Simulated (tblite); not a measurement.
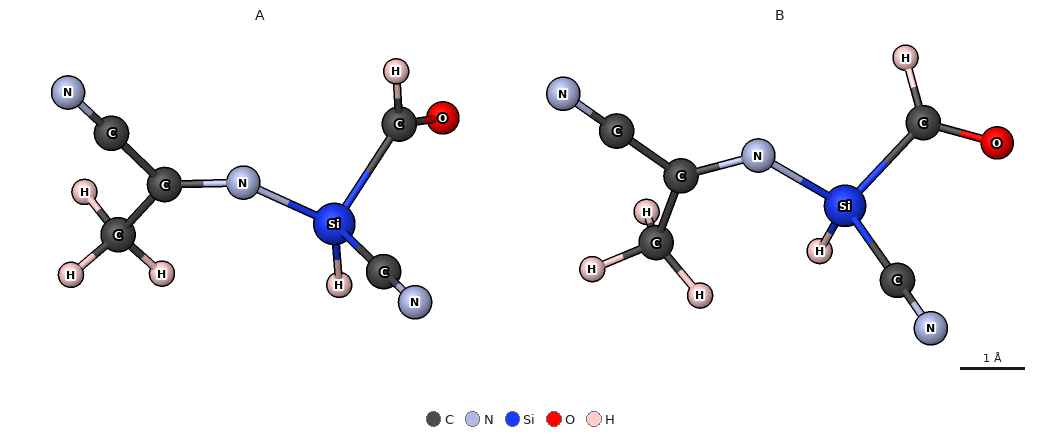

Two geometries of C₅H₅N₃OSi, drawn at one scale. One is the start of a relaxation, the other its converged end. The picture is a ball-and-stick view, seen at a tilt.

Theory: GFN2-xTB geometry optimisation, gas phase (tblite 0.8.0). 

> Which one is relaxed?

Structure A is the relaxed one. The O atom moves most after the best rigid fit: 1.20 Å. By element the largest moves are O 1.20 Å, H 0.99 Å, N 0.72 Å, C 0.44 Å, Si 0.32 Å. Near-neighbour distances that change, for instance: N–Si 1.782 → 1.702 Å, C–Si 1.846 → 1.923 Å, C–Si 1.823 → 1.868 Å, C–H 1.129 → 1.090 Å. Among the angles between lasting bonds that change: C–N–Si 121.8° → 139.6°, N–Si–H 112.8° → 125.3°, N–Si–C 110.7° → 101.7°. Among other motions, groups turn about C–Si by about 80°, C–C by about 30°. The energy falls by 0.683 eV in 149 geometry steps.

The GFN2-xTB geometry optimisation behind this (15 atoms in its input) took 4.2 s on one thread of Intel Xeon at 2.5 GHz, with a peak memory of 0.18 GiB. The host was shared with other jobs.
